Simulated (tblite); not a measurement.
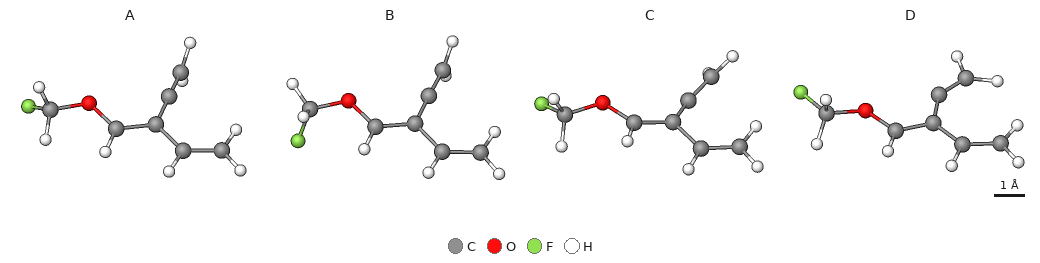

4 geometries from one relaxation of C7H8FO (multiplicity 2), in shuffled order. The picture is a ball-and-stick view, seen from a free direction.

Level of theory: GFN2-xTB geometry optimisation, gas phase (tblite). 

Put them in the order of the run, from the start to the converged end.

Answer. D, C, A, B. They are steps 0, 50, 104, 174, at +1.285 eV, +0.474 eV, +0.144 eV relative to the last. Over 174 geometry steps the energy falls by 1.285 eV. The atom that moves furthest after the best rigid fit is the F atom (1.76 Å). Largest moves by element: F 1.76 Å, H 1.64 Å, C 0.44 Å, O 0.43 Å. Near-neighbour distances that change, for instance: C–C 1.415 → 1.351 Å, C–O 1.412 → 1.363 Å, C–C 1.351 → 1.389 Å, C–H 1.120 → 1.081 Å. Bond angles that change, for instance: C–C–C 140.9° → 178.2°, C–C–C 129.0° → 120.0°, C–C–H 130.6° → 122.6°. Groups turn about C–O by about 105°.

Time and hardware: the GFN2-xTB geometry optimisation behind this (17 atoms in its input) took 0.95 s on one thread of Arm Neoverse V2, with a peak memory of 0.18 GiB. The host was shared with other jobs, which can slow a run.
